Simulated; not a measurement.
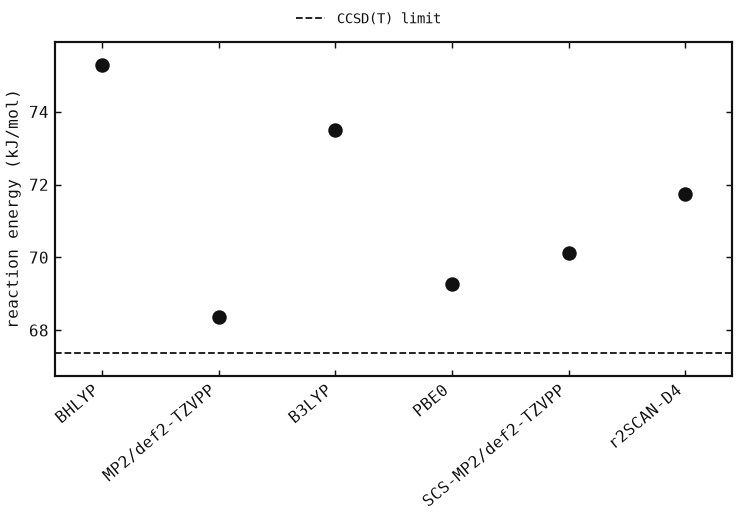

Electronic reaction energy of CH₆O₃Zr ([CH3][Zr]([OH])([OH])[OH]) + NH₃ (N) → CH₇NO₂Zr ([CH3][Zr]([NH2])([OH])[OH]) + H₂O (O) (SMILES in brackets) at several levels (functionals in def2-TZVPP unless a basis is named), isolated molecules at PBE0-D4 triple-zeta geometries, minima by their frequencies, no zero-point or thermal terms. The line is frozen-core CCSD(T) at the basis limit (MP2 extrapolated from triple and quadruple zeta, plus CCSD(T) less MP2 in a smaller set). No dispersion term is added to BHLYP, B3LYP and PBE0. The distance of MP2/def2-TZVPP and SCS-MP2/def2-TZVPP to the limit includes basis error. Core potentials past Kr.

What do zero-point energy and temperature add?

Answer. Zero-point change −1.5 kJ/mol; at 298.15 K and 1 bar the CCSD(T) limit plus thermal terms gives an enthalpy of reaction of 65.4 and a free energy of 66.4 kJ/mol (harmonic PBE0-D4 modes, ideal gas).

What range do the values span, the line included?

Answer. From 67.4 kJ/mol (CCSD(T) limit) to 75.3 kJ/mol (BHLYP).

Caveats: outer-core shells are correlated without core-valence functions, which makes the correlated values less sure.
